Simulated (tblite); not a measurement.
C7H13FO2: geometry relaxation

- system: C7H13FO2
- method: GFN2-xTB geometry optimisation, gas phase (tblite 0.8.0)

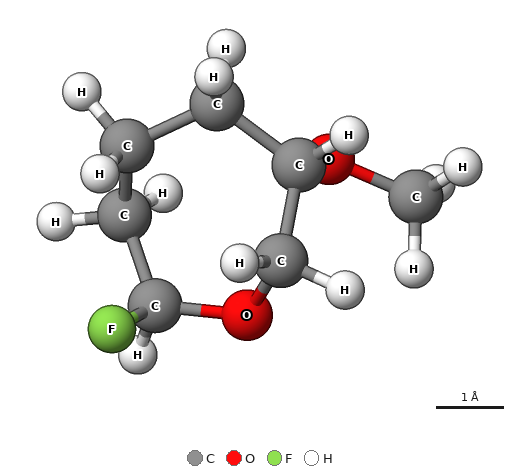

The starting structure (ball-and-stick view, seen at a tilt).

### Key numbers

```tsv
quantity	value
outcome	converged
total energy	−938.5751 eV
hardware	1 CPU thread, shared host
wall time	0.78 s
peak memory	0.21 GiB
```

### The input
```
{"job": {"xc": "GFN2-xTB", "basis": "xTB", "kind": "relax"}, "charge": 0, "multiplicity": 1}
C      2.538700    -1.293900    -0.020400
O      1.489800    -0.551400    -0.668100
C      1.018700     0.548100     0.121700
C      0.153700     1.426700    -0.820300
C     -1.338400     1.101800    -0.888100
C     -1.714000    -0.373900    -0.822200
C     -1.733000    -0.912300     0.600400
F     -2.475100    -0.099100     1.402100
O     -0.469400    -1.085700     1.226100
C      0.277200     0.109600     1.402900
H      2.898500    -2.040300    -0.727600
H      2.150700    -1.818200     0.864800
H      3.354200    -0.630900     0.265300
H      1.878700     1.166200     0.397600
H      0.241200     2.475300    -0.493400
H      0.570400     1.373200    -1.813600
H     -1.708900     1.514200    -1.841000
H     -1.869600     1.653300    -0.112200
H     -1.044900    -0.967200    -1.446800
H     -2.718400    -0.470500    -1.218900
H     -2.222200    -1.889900     0.605700
H     -0.327800     0.917200     1.831100
H      1.045000    -0.125500     2.164800
```

The first line tells a small driver script what to run in tblite; the rest is the geometry in Å.

Launched with:
```bash
OMP_NUM_THREADS=1 python <driver script> task.json out
```

### Output
```
step      E/eV     max force
  0    -938.39807    1.447
  1    -938.47855    0.430
  2    -938.49541    0.293
  3    -938.50965    0.338
  4    -938.52370    0.362
  5    -938.53113    0.207
  6    -938.53506    0.124
  7    -938.53698    0.093
  8    -938.53871    0.113
  9    -938.54031    0.091
 10    -938.54184    0.106
 11    -938.54365    0.122
 12    -938.54607    0.134
 13    -938.54909    0.128
 14    -938.55212    0.133
 15    -938.55460    0.106
 16    -938.55664    0.112
 17    -938.55857    0.101
 18    -938.56026    0.075
 19    -938.56150    0.068
 20    -938.56244    0.092
 21    -938.56334    0.099
 22    -938.56432    0.076
 23    -938.56524    0.075
 24    -938.56601    0.069
 25    -938.56665    0.056
 26    -938.56725    0.048
 27    -938.56777    0.052
 28    -938.56814    0.042
 29    -938.56839    0.037
 30    -938.56839    0.037
 31    -938.56851    0.034
 32    -938.56878    0.025
 33    -938.56887    0.023
 34    -938.56910    0.028
 35    -938.56926    0.034
 36    -938.56951    0.051
 37    -938.56976    0.051
 38    -938.57003    0.032
 39    -938.57029    0.037
 40    -938.57056    0.039
 41    -938.57086    0.040
 42    -938.57115    0.037
 43    -938.57140    0.031
 44    -938.57163    0.032
 45    -938.57190    0.040
 46    -938.57218    0.041
 47    -938.57244    0.033
 48    -938.57265    0.028
 49    -938.57283    0.028
 50    -938.57300    0.029
 51    -938.57315    0.027
 52    -938.57329    0.025
 53    -938.57342    0.026
 54    -938.57356    0.025
 55    -938.57370    0.025
 56    -938.57381    0.023
 57    -938.57392    0.022
 58    -938.57404    0.027
 59    -938.57418    0.026
 60    -938.57431    0.023
 61    -938.57440    0.018
 62    -938.57445    0.014
 63    -938.57449    0.013
 64    -938.57453    0.015
 65    -938.57457    0.015
 66    -938.57461    0.018
 67    -938.57464    0.015
 68    -938.57467    0.011
 69    -938.57470    0.011
 70    -938.57473    0.014
 71    -938.57475    0.016
 72    -938.57478    0.013
 73    -938.57481    0.009
 74    -938.57483    0.011
 75    -938.57485    0.012
 76    -938.57487    0.009
 77    -938.57489    0.008
 78    -938.57490    0.008
 79    -938.57492    0.007
 80    -938.57493    0.008
 81    -938.57495    0.010
 82    -938.57497    0.009
 83    -938.57499    0.008
 84    -938.57500    0.008
 85    -938.57501    0.007
 86    -938.57502    0.007
 87    -938.57503    0.005
 88    -938.57504    0.005
 89    -938.57504    0.006
 90    -938.57505    0.006
 91    -938.57506    0.006
 92    -938.57507    0.008
 93    -938.57508    0.006
 94    -938.57509    0.006
 95    -938.57509    0.005
 96    -938.57510    0.006
 97    -938.57511    0.007
 98    -938.57511    0.004
 99    -938.57512    0.004
100    -938.57512    0.005
101    -938.57512    0.004
102    -938.57512    0.003
```

### Trajectory as extended XYZ (Å, eV, eV/Å), 5 of the 12 frames kept, from step=0 to step=102
```
23
Properties=species:S:1:pos:R:3:forces:R:3 step=0 energy=-938.39807
C     2.5387   -1.2939   -0.0204   -0.8570   0.0880  -0.2180
O     1.4898   -0.5514   -0.6681    0.4880  -0.0940   0.9390
C     1.0187    0.5481    0.1217   -0.4190   0.0210  -1.0210
C     0.1537    1.4267   -0.8203   -0.0440   0.2430   0.5780
C    -1.3384    1.1018   -0.8881   -0.1390   0.4170  -0.4040
C    -1.7140   -0.3739   -0.8222    0.2000   0.3350  -0.1370
C    -1.7330   -0.9123    0.6004    1.3630  -0.4170   0.2490
F    -2.4751   -0.0991    1.4021   -0.4670   0.3320   0.2200
O    -0.4694   -1.0857    1.2261   -0.8850   0.3420  -0.4140
C     0.2772    0.1096    1.4029    0.5760  -0.3410   0.2040
H     2.8985   -2.0403   -0.7276   -0.1010   0.1540  -0.0940
H     2.1507   -1.8182    0.8648    0.0800   0.1390  -0.1400
H     3.3542   -0.6309    0.2653    0.1010   0.0970   0.0420
H     1.8787    1.1662    0.3976    0.2220   0.0150   0.2550
H     0.2412    2.4753   -0.4934    0.0630  -0.2770  -0.0330
H     0.5704    1.3732   -1.8136    0.2870  -0.2120  -0.2800
H    -1.7089    1.5142   -1.8410    0.0690  -0.1540   0.1920
H    -1.8696    1.6533   -0.1122   -0.0370  -0.1270   0.1800
H    -1.0449   -0.9672   -1.4468    0.0890  -0.0230   0.2100
H    -2.7184   -0.4705   -1.2189   -0.2760  -0.1280  -0.0330
H    -2.2222   -1.8899    0.6057    0.1070  -0.2360   0.1900
H    -0.3278    0.9172    1.8311   -0.0860  -0.0110  -0.2950
H     1.0450   -0.1255    2.1648   -0.3330  -0.1630  -0.1910
23
Properties=species:S:1:pos:R:3:forces:R:3 step=27 energy=-938.56777
C     2.4679   -1.3027   -0.0407    0.0000  -0.0120   0.0130
O     1.4383   -0.5528   -0.6338    0.0030   0.0160   0.0190
C     1.0025    0.5673    0.1110   -0.0060   0.0140   0.0130
C     0.1662    1.4349   -0.8433    0.0060   0.0020   0.0150
C    -1.3340    1.1391   -0.8457    0.0210   0.0040   0.0020
C    -1.6496   -0.3566   -0.8135    0.0000   0.0050  -0.0140
C    -1.6928   -0.9321    0.6010   -0.0070   0.0020   0.0040
F    -2.5895   -0.1730    1.3550   -0.0040  -0.0120   0.0180
O    -0.5054   -1.0285    1.2768    0.0260   0.0350  -0.0020
C     0.2616    0.1567    1.4076    0.0370   0.0220  -0.0270
H     2.8104   -1.9989   -0.8047    0.0010  -0.0060   0.0080
H     2.1167   -1.8661    0.8289   -0.0250   0.0050   0.0080
H     3.3025   -0.6566    0.2626   -0.0190  -0.0050  -0.0110
H     1.8888    1.1516    0.4240   -0.0250  -0.0220  -0.0070
H     0.3198    2.4868   -0.5971    0.0000  -0.0060  -0.0010
H     0.5712    1.2564   -1.8419   -0.0220   0.0170   0.0210
H    -1.7615    1.5740   -1.7513   -0.0010  -0.0050   0.0090
H    -1.8217    1.6254    0.0017    0.0160  -0.0120   0.0000
H    -0.8963   -0.9158   -1.3680   -0.0050   0.0140  -0.0390
H    -2.6294   -0.5311   -1.2602   -0.0030  -0.0220  -0.0060
H    -2.1062   -1.9501    0.5935   -0.0070  -0.0170   0.0070
H    -0.3571    0.9879    1.7661    0.0260  -0.0260  -0.0370
H     0.9927   -0.0886    2.1821   -0.0120   0.0090   0.0070
23
Properties=species:S:1:pos:R:3:forces:R:3 step=55 energy=-938.57370
C     2.4205   -1.3253   -0.0140   -0.0060   0.0010  -0.0060
O     1.4428   -0.5385   -0.6486   -0.0090   0.0040  -0.0090
C     1.0159    0.5875    0.0911   -0.0030   0.0060   0.0000
C     0.1633    1.4551   -0.8463   -0.0150   0.0050   0.0020
C    -1.3336    1.1408   -0.8338   -0.0120  -0.0120  -0.0040
C    -1.6381   -0.3579   -0.8201    0.0060  -0.0060   0.0120
C    -1.6493   -0.9552    0.5880   -0.0040   0.0020  -0.0060
F    -2.5643   -0.2351    1.3602    0.0050  -0.0040  -0.0200
O    -0.4570   -1.0228    1.2589   -0.0080   0.0090   0.0000
C     0.2815    0.1807    1.3892    0.0070  -0.0010   0.0130
H     2.7512   -2.0520   -0.7538    0.0000   0.0030  -0.0130
H     2.0181   -1.8543    0.8546   -0.0150   0.0020   0.0000
H     3.2739   -0.7108    0.2997    0.0040  -0.0010   0.0030
H     1.9054    1.1707    0.3923    0.0070   0.0020   0.0060
H     0.3031    2.5042   -0.5814    0.0110   0.0080  -0.0060
H     0.5579    1.3045   -1.8526    0.0000  -0.0180   0.0090
H    -1.7795    1.5837   -1.7261    0.0000   0.0100   0.0020
H    -1.8130    1.6083    0.0286   -0.0010  -0.0020  -0.0090
H    -0.8951   -0.8983   -1.4071   -0.0050   0.0000   0.0120
H    -2.6276   -0.5353   -1.2465    0.0230   0.0030   0.0080
H    -2.0328   -1.9855    0.5700    0.0090   0.0010   0.0010
H    -0.3571    1.0003    1.7337   -0.0080   0.0020  -0.0120
H     1.0090   -0.0378    2.1740    0.0140  -0.0100   0.0160
23
Properties=species:S:1:pos:R:3:forces:R:3 step=74 energy=-938.57483
C     2.3978   -1.3323   -0.0167    0.0020  -0.0030   0.0030
O     1.4384   -0.5242   -0.6519    0.0060  -0.0010  -0.0010
C     1.0170    0.6000    0.0937   -0.0010   0.0000  -0.0050
C     0.1627    1.4625   -0.8468   -0.0050   0.0000   0.0010
C    -1.3323    1.1406   -0.8303    0.0000  -0.0010   0.0000
C    -1.6238   -0.3609   -0.8191    0.0010   0.0030   0.0000
C    -1.6350   -0.9610    0.5871   -0.0020   0.0030   0.0000
F    -2.5647   -0.2541    1.3529   -0.0050   0.0090   0.0040
O    -0.4471   -1.0153    1.2668    0.0000   0.0060  -0.0030
C     0.2857    0.1922    1.3938    0.0060   0.0030  -0.0030
H     2.7241   -2.0556   -0.7621   -0.0010   0.0010  -0.0030
H     1.9765   -1.8628    0.8419    0.0000  -0.0070   0.0000
H     3.2584   -0.7357    0.3121   -0.0030   0.0030   0.0010
H     1.9079    1.1825    0.3939   -0.0020  -0.0050  -0.0050
H     0.3033    2.5146   -0.5943   -0.0030  -0.0030   0.0020
H     0.5556    1.2987   -1.8519    0.0000   0.0030   0.0060
H    -1.7834    1.5837   -1.7201    0.0000  -0.0010   0.0050
H    -1.8122    1.6027    0.0346   -0.0030  -0.0010  -0.0060
H    -0.8756   -0.8954   -1.4044    0.0010   0.0040   0.0010
H    -2.6104   -0.5453   -1.2476    0.0050  -0.0040  -0.0010
H    -2.0052   -1.9959    0.5650    0.0060  -0.0030   0.0010
H    -0.3575    1.0099    1.7349    0.0000  -0.0040  -0.0030
H     1.0151   -0.0218    2.1786   -0.0010  -0.0010   0.0050
23
Properties=species:S:1:pos:R:3:forces:R:3 step=102 energy=-938.57512
C     2.3883   -1.3379   -0.0199    0.0000   0.0010  -0.0010
O     1.4336   -0.5242   -0.6556    0.0020   0.0020   0.0010
C     1.0169    0.6010    0.0912    0.0000   0.0000   0.0030
C     0.1605    1.4673   -0.8437    0.0020  -0.0010   0.0010
C    -1.3331    1.1381   -0.8329    0.0010   0.0010   0.0000
C    -1.6161   -0.3648   -0.8179    0.0000  -0.0010  -0.0010
C    -1.6316   -0.9587    0.5909   -0.0010   0.0000   0.0000
F    -2.5630   -0.2486    1.3516    0.0020   0.0010   0.0010
O    -0.4447   -1.0105    1.2728   -0.0010   0.0030   0.0000
C     0.2892    0.1968    1.3944    0.0010   0.0010   0.0000
H     2.7250   -2.0503   -0.7712   -0.0010  -0.0010   0.0000
H     1.9589   -1.8806    0.8271    0.0010   0.0000  -0.0010
H     3.2429   -0.7425    0.3258    0.0010  -0.0020   0.0010
H     1.9108    1.1810    0.3871   -0.0020   0.0000   0.0000
H     0.2959    2.5174   -0.5806   -0.0020   0.0000   0.0000
H     0.5569    1.3149   -1.8489   -0.0010   0.0000  -0.0010
H    -1.7830    1.5762   -1.7255    0.0000   0.0000  -0.0010
H    -1.8193    1.6002    0.0283   -0.0020   0.0000   0.0010
H    -0.8602   -0.8960   -1.3960   -0.0010  -0.0020  -0.0020
H    -2.5982   -0.5579   -1.2524   -0.0010   0.0000  -0.0010
H    -2.0006   -1.9942    0.5727   -0.0010  -0.0010  -0.0010
H    -0.3534    1.0156    1.7340    0.0010  -0.0010  -0.0010
H     1.0195   -0.0155    2.1789    0.0010   0.0010   0.0000
```

Hardware: one thread of Arm Neoverse V1. The machine was shared with other jobs.
